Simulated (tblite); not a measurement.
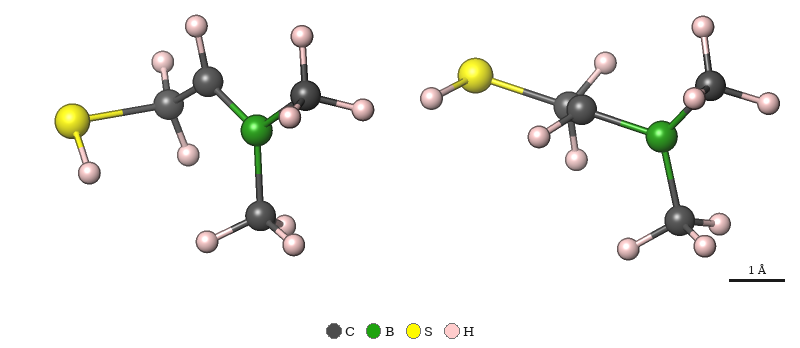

Two geometries of C4H10BS (multiplicity 2), drawn at one scale. One is the start of a relaxation, the other its converged end. Style: ball-and-stick. Shown at a tilt.

Computed with GFN2-xTB geometry optimisation, gas phase in tblite 0.8.0. 

> Which geometry has the lower energy?

The left one is the relaxed one. An H atom moves most after the best rigid fit: 2.40 Å. By element the largest moves are H 2.40 Å, S 1.01 Å, C 0.86 Å, B 0.15 Å. Some distances before and after: H–S 1.404 → 1.332 Å, B–C 1.578 → 1.516 Å, C–C 1.522 → 1.463 Å, C–S 1.815 → 1.871 Å. Among the angles between lasting bonds that change: C–S–H 111.2° → 95.3°, B–C–C 110.6° → 125.4°, C–C–H 108.2° → 114.5°. Among other motions, groups turn about B–C by about 35°, C–S by about 30°, B–C by about 25°. Over 151 geometry steps the energy falls by 136.5 kJ/mol.

The GFN2-xTB geometry optimisation behind this (16 atoms in its input) took 0.93 s of wall time on one thread of Arm Neoverse V1, with a peak memory of 0.18 GiB. The host was shared with other jobs, which can slow a run.
